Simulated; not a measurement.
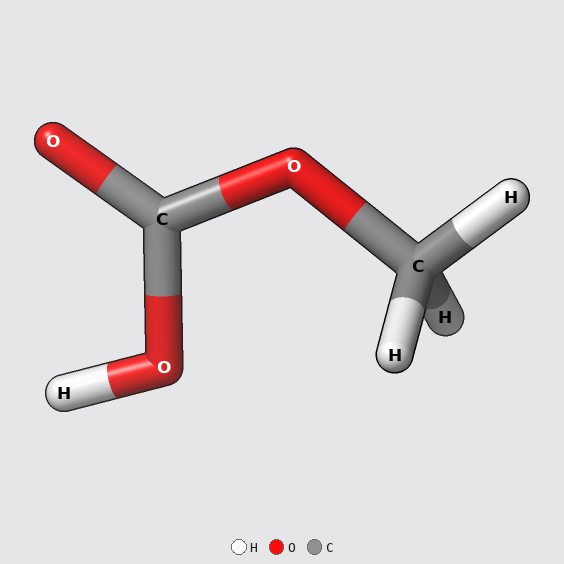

The computed structure is the end point of a PBE0-D4/def2-TZVP optimisation. Properties computed with RKS PBE0-D4/def2-TZVPP.

### Estimate the HOMO energy (Kohn–Sham orbital).

−8.51 eV.

### What is the HOMO–LUMO gap?

9.33 eV.

### Give the dispersion correction at this level.

−10.8 kJ/mol.

Run time: the PBE0-D4/def2-TZVPP run behind this (9 atoms in its input) took 2.1 s of wall time on 4 threads (processor not recorded). The program was a development build.
